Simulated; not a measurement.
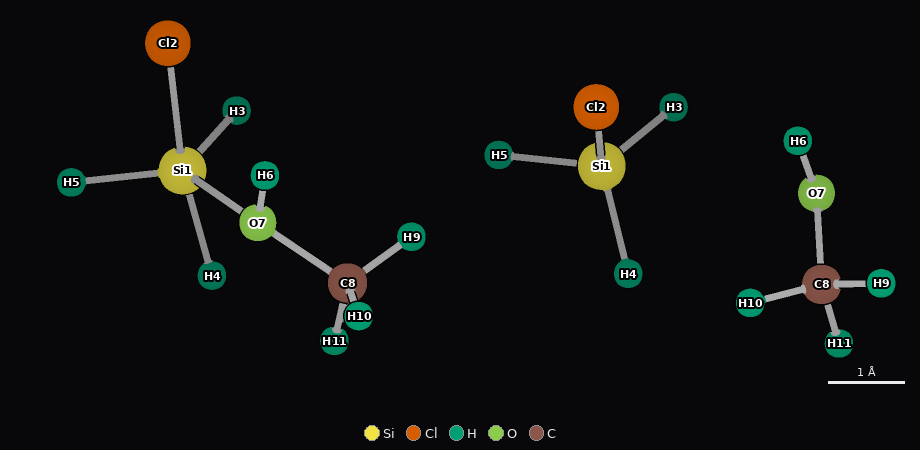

Two geometries of CH7ClOSi (started from a transition state, displaced along its imaginary mode), drawn at one scale. One is the start of a relaxation, the other its converged end. The picture is a ball-and-stick view, seen from a free direction.

Level of theory: RKS PBE0-D4/def2-TZVP. (force threshold 0.005 eV/Å; at most 200 steps)

Question: Which of the two is the end point?

Answer: The right one is the relaxed one. The energy falls by 119.2 kJ/mol in 43 accepted moves (49 points after the start). Largest force component: 6.7 eV/Å at the start, 0.003 eV/Å at the end. The line search rejected the trial steps at points 17, 22, 26, 27, 30, 34 of the run, counted from 0. The largest move after the best rigid fit is that of O7, 1.51 Å. By element the largest moves are O 1.51 Å, H 1.32 Å, Cl 1.04 Å, Si 0.57 Å, C 0.22 Å. Near-neighbour distances that change, for instance: Si1–O7 1.990 → 3.077 Å, H6–O7 0.855 → 0.961 Å, Si1–Cl2 2.157 → 2.070 Å, Si1–H4 1.539 → 1.478 Å. Bonds break, among them: Si1–O7 (1.99 → 3.08 Å). Among the angles between lasting bonds that change: Cl2–Si1–H4 160.0° → 109.1°, Cl2–Si1–H3 92.9° → 109.2°, H3–Si1–H4 97.6° → 112.8°.

A run of the PBE0-D4/def2-TZVP calculation behind this (11 atoms in its input) took 1.9 min (wall time) on 4 threads of Arm Neoverse V2. Launch command: `dft run in.yaml --threads 4 --pin off --events-out ev --progress --plain --max-ram 9574MiB`. The host was shared with other jobs. The program was a development build.
